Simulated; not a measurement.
# Molecular dynamics of GeH₆O₃ (part 1 of 3)

GeH₆O₃, computed with RKS B3LYP/def2-SVP.

It belongs to a series of runs on one base structure; here: dynamics from the highest image of the converged band. Figures and captions count atoms from 1; the log counts them from 0 in places.

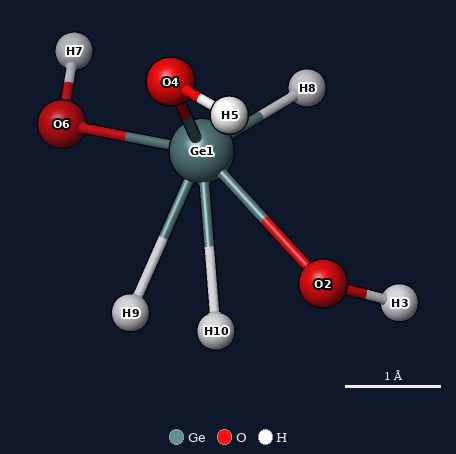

The input geometry (ball-and-stick view, seen at a tilt; atoms are numbered from 1 in the order of the input). Sticks mark near contacts. Bond lengths as drawn: Ge–H 1.55 to 1.94 Å, Ge–O 1.77 to 2.04 Å and H–O 0.97 Å.

Input
```yaml
crystal:
  periodic: [false, false, false]
  atoms:
    - { symbol: Ge, position_ang: [-0.101277, 0.206696, 0.008666] }
    - { symbol: O, position_ang: [0.617484, -0.218908, 1.86618] }
    - { symbol: H, position_ang: [0.012655, -0.63366, 2.502119] }
    - { symbol: O, position_ang: [1.380135, -0.294758, -0.815395] }
    - { symbol: H, position_ang: [1.964565, -0.743646, -0.187059] }
    - { symbol: O, position_ang: [-0.845862, 1.452871, -1.043734] }
    - { symbol: H, position_ang: [-1.542452, 1.056886, -1.587401] }
    - { symbol: H, position_ang: [-1.223384, -0.855546, 0.117835] }
    - { symbol: H, position_ang: [0.336372, 1.736293, 0.973316] }
    - { symbol: H, position_ang: [0.514164, 1.051072, 1.639474] }
basis:
  gaussian: { orbitals: def2-SVP }
hamiltonian:
  xc: b3lyp
md:
  timestep: 0.5
  n_steps: 200
  ensemble: nve
  temperature: 300.0
  initial_velocities: maxwell_boltzmann
  seed: 4747
```

Command:
```bash
dft run input.yaml --threads 2 --pin off --max-ram 3072MiB --backend cpu --events-out ev --progress --plain --runs-dir out
```

Log
```
Engine: dft, aarch64-unknown-linux-gnu
Functional definition: B3LYP
  parameter a0 = 0.2
  parameter ax = 0.72
  parameter ac = 0.81
  exchange = (1 - a0 - ax)*slater_x + ax*b88_x + a0*exact_x
  correlation = (1 - ac)*vwn_rpa_c + ac*lyp_c
1083 factors; integrals over basis functions are off by at most 3.6e-4 eV
mean field evaluation 1: about -62733.0983 eV, gradient 8.5e1 eV
mean field evaluation 2: about -62695.4078 eV, gradient 1.6e2 eV
mean field evaluation 4: about -62745.3768 eV, gradient 5.8e0 eV
mean field evaluation 8: about -62745.4467 eV, gradient 2.7e-1 eV
mean field evaluation 16: about -62745.4469 eV, gradient 4.4e-5 eV
mean field -62745.44689589 eV, -2305.8526430325 hartree, gradient 4.4e-5 eV, S^2 0.000000; 0 other end points of the search recorded, 0 dependent functions left out
the calculation of the forces begins
reference -62745.44712966 eV, -2305.8526516235 hartree; 31, 31 occupied and 73, 73 virtual orbitals, 1083 factors
md step     0: t =     0.00 fs  T =   300.0 K  F+E_penalty+E_count = -62745.44689589 eV  E_kin = 0.310224 eV  conserved = -62745.13667189 eV  (27 SCF iters)
these checks for a lower state are left out or cut short: starts, cluster_reference, orbital_swaps, neighbouring_geometries, increment
1083 factors; integrals over basis functions are off by at most 3.5e-4 eV
mean field -62745.44343326 eV, -2305.8525157832 hartree, gradient 5.5e-5 eV, S^2 0.000000; 0 other end points of the search recorded, 0 dependent functions left out
the calculation of the forces begins
reference -62745.44366785 eV, -2305.8525244043 hartree; 31, 31 occupied and 73, 73 virtual orbitals, 1083 factors
md step     1: t =     0.50 fs  T =   296.7 K  F+E_penalty+E_count = -62745.44343326 eV  E_kin = 0.306826 eV  conserved = -62745.13660729 eV  (28 SCF iters)
[... from here on the SCF iterations and repeated set-up lines of each step are left out, up to the last step ...]
md step     2: t =     1.00 fs  T =   286.9 K  F+E_penalty+E_count = -62745.43308534 eV  E_kin = 0.296656 eV  conserved = -62745.13642929 eV  (27 SCF iters)
md step     3: t =     1.50 fs  T =   273.1 K  F+E_penalty+E_count = -62745.41866310 eV  E_kin = 0.282452 eV  conserved = -62745.13621081 eV  (27 SCF iters)
md step     4: t =     2.00 fs  T =   258.8 K  F+E_penalty+E_count = -62745.40363182 eV  E_kin = 0.267607 eV  conserved = -62745.13602450 eV  (27 SCF iters)
md step     5: t =     2.50 fs  T =   246.6 K  F+E_penalty+E_count = -62745.39094833 eV  E_kin = 0.255026 eV  conserved = -62745.13592253 eV  (26 SCF iters)
md step     6: t =     3.00 fs  T =   238.2 K  F+E_penalty+E_count = -62745.38222594 eV  E_kin = 0.246301 eV  conserved = -62745.13592460 eV  (27 SCF iters)
md step     7: t =     3.50 fs  T =   233.5 K  F+E_penalty+E_count = -62745.37742183 eV  E_kin = 0.241408 eV  conserved = -62745.13601353 eV  (28 SCF iters)
md step     8: t =     4.00 fs  T =   231.1 K  F+E_penalty+E_count = -62745.37512271 eV  E_kin = 0.238985 eV  conserved = -62745.13613722 eV  (27 SCF iters)
md step     9: t =     4.50 fs  T =   229.4 K  F+E_penalty+E_count = -62745.37338779 eV  E_kin = 0.237167 eV  conserved = -62745.13622110 eV  (27 SCF iters)
md step    10: t =     5.00 fs  T =   227.0 K  F+E_penalty+E_count = -62745.37092172 eV  E_kin = 0.234724 eV  conserved = -62745.13619818 eV  (27 SCF iters)
md step    11: t =     5.50 fs  T =   224.4 K  F+E_penalty+E_count = -62745.36809396 eV  E_kin = 0.232043 eV  conserved = -62745.13605077 eV  (27 SCF iters)
md step    12: t =     6.00 fs  T =   223.7 K  F+E_penalty+E_count = -62745.36717478 eV  E_kin = 0.231337 eV  conserved = -62745.13583825 eV  (27 SCF iters)
md step    13: t =     6.50 fs  T =   228.0 K  F+E_penalty+E_count = -62745.37140658 eV  E_kin = 0.235730 eV  conserved = -62745.13567645 eV  (27 SCF iters)
md step    14: t =     7.00 fs  T =   239.4 K  F+E_penalty+E_count = -62745.38326380 eV  E_kin = 0.247601 eV  conserved = -62745.13566277 eV  (26 SCF iters)
md step    15: t =     7.50 fs  T =   258.4 K  F+E_penalty+E_count = -62745.40300781 eV  E_kin = 0.267203 eV  conserved = -62745.13580445 eV  (28 SCF iters)
md step    16: t =     8.00 fs  T =   282.9 K  F+E_penalty+E_count = -62745.42858909 eV  E_kin = 0.292575 eV  conserved = -62745.13601398 eV  (27 SCF iters)
md step    17: t =     8.50 fs  T =   310.2 K  F+E_penalty+E_count = -62745.45696091 eV  E_kin = 0.320786 eV  conserved = -62745.13617508 eV  (27 SCF iters)
md step    18: t =     9.00 fs  T =   338.1 K  F+E_penalty+E_count = -62745.48584153 eV  E_kin = 0.349625 eV  conserved = -62745.13621619 eV  (26 SCF iters)
md step    19: t =     9.50 fs  T =   366.2 K  F+E_penalty+E_count = -62745.51483171 eV  E_kin = 0.378695 eV  conserved = -62745.13613626 eV  (26 SCF iters)
md step    20: t =    10.00 fs  T =   396.0 K  F+E_penalty+E_count = -62745.54545950 eV  E_kin = 0.409474 eV  conserved = -62745.13598506 eV  (27 SCF iters)
md step    21: t =    10.50 fs  T =   429.9 K  F+E_penalty+E_count = -62745.58040414 eV  E_kin = 0.444575 eV  conserved = -62745.13582946 eV  (26 SCF iters)
md step    22: t =    11.00 fs  T =   470.6 K  F+E_penalty+E_count = -62745.62238797 eV  E_kin = 0.486652 eV  conserved = -62745.13573550 eV  (26 SCF iters)
md step    23: t =    11.50 fs  T =   519.6 K  F+E_penalty+E_count = -62745.67309392 eV  E_kin = 0.537341 eV  conserved = -62745.13575245 eV  (27 SCF iters)
md step    24: t =    12.00 fs  T =   576.8 K  F+E_penalty+E_count = -62745.73236465 eV  E_kin = 0.596467 eV  conserved = -62745.13589777 eV  (27 SCF iters)
md step    25: t =    12.50 fs  T =   640.0 K  F+E_penalty+E_count = -62745.79793875 eV  E_kin = 0.661799 eV  conserved = -62745.13613996 eV  (28 SCF iters)
md step    26: t =    13.00 fs  T =   705.5 K  F+E_penalty+E_count = -62745.86598199 eV  E_kin = 0.729587 eV  conserved = -62745.13639529 eV  (27 SCF iters)
md step    27: t =    13.50 fs  T =   769.6 K  F+E_penalty+E_count = -62745.93242581 eV  E_kin = 0.795870 eV  conserved = -62745.13655573 eV  (28 SCF iters)
md step    28: t =    14.00 fs  T =   829.8 K  F+E_penalty+E_count = -62745.99463579 eV  E_kin = 0.858086 eV  conserved = -62745.13655027 eV  (28 SCF iters)
md step    29: t =    14.50 fs  T =   885.9 K  F+E_penalty+E_count = -62746.05250438 eV  E_kin = 0.916107 eV  conserved = -62745.13639714 eV  (27 SCF iters)
md step    30: t =    15.00 fs  T =   939.9 K  F+E_penalty+E_count = -62746.10817136 eV  E_kin = 0.971962 eV  conserved = -62745.13620978 eV  (26 SCF iters)
md step    31: t =    15.50 fs  T =   994.3 K  F+E_penalty+E_count = -62746.16432021 eV  E_kin = 1.028188 eV  conserved = -62745.13613241 eV  (26 SCF iters)
md step    32: t =    16.00 fs  T =  1050.0 K  F+E_penalty+E_count = -62746.22203679 eV  E_kin = 1.085796 eV  conserved = -62745.13624081 eV  (26 SCF iters)
md step    33: t =    16.50 fs  T =  1105.5 K  F+E_penalty+E_count = -62746.27968758 eV  E_kin = 1.143199 eV  conserved = -62745.13648847 eV  (26 SCF iters)
md step    34: t =    17.00 fs  T =  1157.4 K  F+E_penalty+E_count = -62746.33360087 eV  E_kin = 1.196857 eV  conserved = -62745.13674430 eV  (27 SCF iters)
md step    35: t =    17.50 fs  T =  1202.2 K  F+E_penalty+E_count = -62746.38002665 eV  E_kin = 1.243149 eV  conserved = -62745.13687783 eV  (27 SCF iters)
md step    36: t =    18.00 fs  T =  1238.1 K  F+E_penalty+E_count = -62746.41709886 eV  E_kin = 1.280269 eV  conserved = -62745.13683005 eV  (27 SCF iters)
md step    37: t =    18.50 fs  T =  1266.0 K  F+E_penalty+E_count = -62746.44574525 eV  E_kin = 1.309115 eV  conserved = -62745.13663000 eV  (27 SCF iters)
md step    38: t =    19.00 fs  T =  1288.9 K  F+E_penalty+E_count = -62746.46923315 eV  E_kin = 1.332859 eV  conserved = -62745.13637397 eV  (26 SCF iters)
md step    39: t =    19.50 fs  T =  1310.8 K  F+E_penalty+E_count = -62746.49165168 eV  E_kin = 1.355467 eV  conserved = -62745.13618470 eV  (27 SCF iters)
md step    40: t =    20.00 fs  T =  1334.4 K  F+E_penalty+E_count = -62746.51600629 eV  E_kin = 1.379854 eV  conserved = -62745.13615233 eV  (26 SCF iters)
md step    41: t =    20.50 fs  T =  1360.2 K  F+E_penalty+E_count = -62746.54280817 eV  E_kin = 1.406516 eV  conserved = -62745.13629232 eV  (27 SCF iters)
md step    42: t =    21.00 fs  T =  1386.1 K  F+E_penalty+E_count = -62746.56984160 eV  E_kin = 1.433303 eV  conserved = -62745.13653824 eV  (26 SCF iters)
md step    43: t =    21.50 fs  T =  1408.4 K  F+E_penalty+E_count = -62746.59320377 eV  E_kin = 1.456425 eV  conserved = -62745.13677905 eV  (27 SCF iters)
md step    44: t =    22.00 fs  T =  1423.6 K  F+E_penalty+E_count = -62746.60905051 eV  E_kin = 1.472141 eV  conserved = -62745.13690964 eV  (26 SCF iters)
md step    45: t =    22.50 fs  T =  1429.7 K  F+E_penalty+E_count = -62746.61525329 eV  E_kin = 1.478381 eV  conserved = -62745.13687212 eV  (26 SCF iters)
md step    46: t =    23.00 fs  T =  1427.0 K  F+E_penalty+E_count = -62746.61232471 eV  E_kin = 1.475649 eV  conserved = -62745.13667521 eV  (26 SCF iters)
md step    47: t =    23.50 fs  T =  1418.5 K  F+E_penalty+E_count = -62746.60324465 eV  E_kin = 1.466838 eV  conserved = -62745.13640619 eV  (26 SCF iters)
md step    48: t =    24.00 fs  T =  1407.9 K  F+E_penalty+E_count = -62746.59209779 eV  E_kin = 1.455900 eV  conserved = -62745.13619773 eV  (27 SCF iters)
md step    49: t =    24.50 fs  T =  1398.3 K  F+E_penalty+E_count = -62746.58205954 eV  E_kin = 1.445909 eV  conserved = -62745.13615006 eV  (26 SCF iters)
md step    50: t =    25.00 fs  T =  1390.2 K  F+E_penalty+E_count = -62746.57388734 eV  E_kin = 1.437627 eV  conserved = -62745.13625996 eV  (26 SCF iters)
md step    51: t =    25.50 fs  T =  1382.4 K  F+E_penalty+E_count = -62746.56596716 eV  E_kin = 1.429548 eV  conserved = -62745.13641916 eV  (26 SCF iters)
md step    52: t =    26.00 fs  T =  1372.7 K  F+E_penalty+E_count = -62746.55592585 eV  E_kin = 1.419432 eV  conserved = -62745.13649377 eV  (26 SCF iters)
md step    53: t =    26.50 fs  T =  1359.9 K  F+E_penalty+E_count = -62746.54263910 eV  E_kin = 1.406220 eV  conserved = -62745.13641893 eV  (26 SCF iters)
md step    54: t =    27.00 fs  T =  1345.2 K  F+E_penalty+E_count = -62746.52722852 eV  E_kin = 1.390994 eV  conserved = -62745.13623428 eV  (27 SCF iters)
md step    55: t =    27.50 fs  T =  1331.1 K  F+E_penalty+E_count = -62746.51251372 eV  E_kin = 1.376474 eV  conserved = -62745.13603941 eV  (27 SCF iters)
md step    56: t =    28.00 fs  T =  1320.6 K  F+E_penalty+E_count = -62746.50155043 eV  E_kin = 1.365637 eV  conserved = -62745.13591346 eV  (27 SCF iters)
md step    57: t =    28.50 fs  T =  1315.7 K  F+E_penalty+E_count = -62746.49638380 eV  E_kin = 1.360504 eV  conserved = -62745.13588024 eV  (27 SCF iters)
md step    58: t =    29.00 fs  T =  1316.8 K  F+E_penalty+E_count = -62746.49763445 eV  E_kin = 1.361717 eV  conserved = -62745.13591762 eV  (27 SCF iters)
md step    59: t =    29.50 fs  T =  1323.7 K  F+E_penalty+E_count = -62746.50477237 eV  E_kin = 1.368775 eV  conserved = -62745.13599761 eV  (27 SCF iters)
md step    60: t =    30.00 fs  T =  1335.0 K  F+E_penalty+E_count = -62746.51655598 eV  E_kin = 1.380457 eV  conserved = -62745.13609851 eV  (26 SCF iters)
md step    61: t =    30.50 fs  T =  1349.2 K  F+E_penalty+E_count = -62746.53139247 eV  E_kin = 1.395194 eV  conserved = -62745.13619894 eV  (26 SCF iters)
md step    62: t =    31.00 fs  T =  1364.9 K  F+E_penalty+E_count = -62746.54769480 eV  E_kin = 1.411428 eV  conserved = -62745.13626712 eV  (26 SCF iters)
md step    63: t =    31.50 fs  T =  1381.0 K  F+E_penalty+E_count = -62746.56435746 eV  E_kin = 1.428083 eV  conserved = -62745.13627461 eV  (26 SCF iters)
md step    64: t =    32.00 fs  T =  1397.3 K  F+E_penalty+E_count = -62746.58118345 eV  E_kin = 1.444966 eV  conserved = -62745.13621748 eV  (26 SCF iters)
md step    65: t =    32.50 fs  T =  1414.6 K  F+E_penalty+E_count = -62746.59891743 eV  E_kin = 1.462783 eV  conserved = -62745.13613470 eV  (26 SCF iters)
md step    66: t =    33.00 fs  T =  1433.7 K  F+E_penalty+E_count = -62746.61866879 eV  E_kin = 1.482578 eV  conserved = -62745.13609035 eV  (26 SCF iters)
md step    67: t =    33.50 fs  T =  1455.3 K  F+E_penalty+E_count = -62746.64100486 eV  E_kin = 1.504881 eV  conserved = -62745.13612359 eV  (27 SCF iters)
md step    68: t =    34.00 fs  T =  1478.8 K  F+E_penalty+E_count = -62746.66540747 eV  E_kin = 1.529190 eV  conserved = -62745.13621728 eV  (26 SCF iters)
md step    69: t =    34.50 fs  T =  1503.0 K  F+E_penalty+E_count = -62746.69053431 eV  E_kin = 1.554216 eV  conserved = -62745.13631786 eV  (26 SCF iters)
md step    70: t =    35.00 fs  T =  1526.6 K  F+E_penalty+E_count = -62746.71501824 eV  E_kin = 1.578643 eV  conserved = -62745.13637524 eV  (27 SCF iters)
md step    71: t =    35.50 fs  T =  1549.0 K  F+E_penalty+E_count = -62746.73819559 eV  E_kin = 1.601825 eV  conserved = -62745.13637050 eV  (26 SCF iters)
md step    72: t =    36.00 fs  T =  1570.6 K  F+E_penalty+E_count = -62746.76040204 eV  E_kin = 1.624096 eV  conserved = -62745.13630647 eV  (27 SCF iters)
md step    73: t =    36.50 fs  T =  1592.4 K  F+E_penalty+E_count = -62746.78290504 eV  E_kin = 1.646701 eV  conserved = -62745.13620361 eV  (26 SCF iters)
md step    74: t =    37.00 fs  T =  1616.4 K  F+E_penalty+E_count = -62746.80754193 eV  E_kin = 1.671441 eV  conserved = -62745.13610118 eV  (26 SCF iters)
md step    75: t =    37.50 fs  T =  1644.0 K  F+E_penalty+E_count = -62746.83605698 eV  E_kin = 1.700004 eV  conserved = -62745.13605271 eV  (27 SCF iters)
md step    76: t =    38.00 fs  T =  1676.0 K  F+E_penalty+E_count = -62746.86924537 eV  E_kin = 1.733141 eV  conserved = -62745.13610387 eV  (26 SCF iters)
md step    77: t =    38.50 fs  T =  1711.6 K  F+E_penalty+E_count = -62746.90623758 eV  E_kin = 1.769970 eV  conserved = -62745.13626733 eV  (26 SCF iters)
md step    78: t =    39.00 fs  T =  1748.2 K  F+E_penalty+E_count = -62746.94432386 eV  E_kin = 1.807819 eV  conserved = -62745.13650485 eV  (27 SCF iters)
md step    79: t =    39.50 fs  T =  1782.1 K  F+E_penalty+E_count = -62746.97958453 eV  E_kin = 1.842854 eV  conserved = -62745.13673013 eV  (27 SCF iters)
md step    80: t =    40.00 fs  T =  1809.8 K  F+E_penalty+E_count = -62747.00826948 eV  E_kin = 1.871432 eV  conserved = -62745.13683783 eV  (26 SCF iters)
md step    81: t =    40.50 fs  T =  1829.3 K  F+E_penalty+E_count = -62747.02845029 eV  E_kin = 1.891692 eV  conserved = -62745.13675783 eV  (27 SCF iters)
md step    82: t =    41.00 fs  T =  1841.8 K  F+E_penalty+E_count = -62747.04109344 eV  E_kin = 1.904580 eV  conserved = -62745.13651343 eV  (27 SCF iters)
md step    83: t =    41.50 fs  T =  1850.4 K  F+E_penalty+E_count = -62747.04969920 eV  E_kin = 1.913468 eV  conserved = -62745.13623143 eV  (26 SCF iters)
md step    84: t =    42.00 fs  T =  1859.0 K  F+E_penalty+E_count = -62747.05838039 eV  E_kin = 1.922304 eV  conserved = -62745.13607591 eV  (26 SCF iters)
md step    85: t =    42.50 fs  T =  1869.6 K  F+E_penalty+E_count = -62747.06942625 eV  E_kin = 1.933296 eV  conserved = -62745.13613014 eV  (27 SCF iters)
md step    86: t =    43.00 fs  T =  1881.6 K  F+E_penalty+E_count = -62747.08204400 eV  E_kin = 1.945707 eV  conserved = -62745.13633669 eV  (26 SCF iters)
md step    87: t =    43.50 fs  T =  1892.2 K  F+E_penalty+E_count = -62747.09318301 eV  E_kin = 1.956639 eV  conserved = -62745.13654438 eV  (26 SCF iters)
md step    88: t =    44.00 fs  T =  1898.5 K  F+E_penalty+E_count = -62747.09977315 eV  E_kin = 1.963154 eV  conserved = -62745.13661902 eV  (25 SCF iters)
md step    89: t =    44.50 fs  T =  1899.5 K  F+E_penalty+E_count = -62747.10076015 eV  E_kin = 1.964239 eV  conserved = -62745.13652090 eV  (25 SCF iters)
md step    90: t =    45.00 fs  T =  1896.8 K  F+E_penalty+E_count = -62747.09772939 eV  E_kin = 1.961419 eV  conserved = -62745.13631073 eV  (25 SCF iters)
md step    91: t =    45.50 fs  T =  1893.4 K  F+E_penalty+E_count = -62747.09399810 eV  E_kin = 1.957898 eV  conserved = -62745.13609967 eV  (26 SCF iters)
md step    92: t =    46.00 fs  T =  1892.4 K  F+E_penalty+E_count = -62747.09289609 eV  E_kin = 1.956906 eV  conserved = -62745.13599040 eV  (25 SCF iters)
md step    93: t =    46.50 fs  T =  1895.5 K  F+E_penalty+E_count = -62747.09614027 eV  E_kin = 1.960102 eV  conserved = -62745.13603821 eV  (25 SCF iters)
md step    94: t =    47.00 fs  T =  1901.9 K  F+E_penalty+E_count = -62747.10295915 eV  E_kin = 1.966728 eV  conserved = -62745.13623158 eV  (25 SCF iters)
md step    95: t =    47.50 fs  T =  1908.7 K  F+E_penalty+E_count = -62747.11028607 eV  E_kin = 1.973794 eV  conserved = -62745.13649239 eV  (26 SCF iters)
md step    96: t =    48.00 fs  T =  1912.1 K  F+E_penalty+E_count = -62747.11401137 eV  E_kin = 1.977313 eV  conserved = -62745.13669819 eV  (27 SCF iters)
md step    97: t =    48.50 fs  T =  1909.1 K  F+E_penalty+E_count = -62747.11092126 eV  E_kin = 1.974193 eV  conserved = -62745.13672841 eV  (27 SCF iters)
md step    98: t =    49.00 fs  T =  1899.3 K  F+E_penalty+E_count = -62747.10053943 eV  E_kin = 1.964002 eV  conserved = -62745.13653763 eV  (28 SCF iters)
md step    99: t =    49.50 fs  T =  1885.3 K  F+E_penalty+E_count = -62747.08578411 eV  E_kin = 1.949579 eV  conserved = -62745.13620525 eV  (27 SCF iters)
md step   100: t =    50.00 fs  T =  1872.0 K  F+E_penalty+E_count = -62747.07170181 eV  E_kin = 1.935787 eV  conserved = -62745.13591507 eV  (26 SCF iters)
md step   101: t =    50.50 fs  T =  1863.4 K  F+E_penalty+E_count = -62747.06269035 eV  E_kin = 1.926855 eV  conserved = -62745.13583546 eV  (26 SCF iters)
md step   102: t =    51.00 fs  T =  1860.6 K  F+E_penalty+E_count = -62747.05998176 eV  E_kin = 1.923987 eV  conserved = -62745.13599442 eV  (27 SCF iters)
md step   103: t =    51.50 fs  T =  1861.5 K  F+E_penalty+E_count = -62747.06122251 eV  E_kin = 1.924959 eV  conserved = -62745.13626308 eV  (26 SCF iters)
md step   104: t =    52.00 fs  T =  1862.5 K  F+E_penalty+E_count = -62747.06238860 eV  E_kin = 1.925926 eV  conserved = -62745.13646296 eV  (26 SCF iters)
md step   105: t =    52.50 fs  T =  1860.6 K  F+E_penalty+E_count = -62747.06046506 eV  E_kin = 1.923972 eV  conserved = -62745.13649282 eV  (26 SCF iters)
md step   106: t =    53.00 fs  T =  1855.4 K  F+E_penalty+E_count = -62747.05502600 eV  E_kin = 1.918657 eV  conserved = -62745.13636908 eV  (26 SCF iters)
md step   107: t =    53.50 fs  T =  1848.8 K  F+E_penalty+E_count = -62747.04803282 eV  E_kin = 1.911847 eV  conserved = -62745.13618543 eV  (26 SCF iters)
```

Cost: the B3LYP/def2-SVP dynamics run behind this (10 atoms in its input) took 7.7 min (wall time) on 2 threads of Arm Neoverse V1, with a peak memory of 0.23 GiB. The host was shared, so the time is rough. The program was a development build.
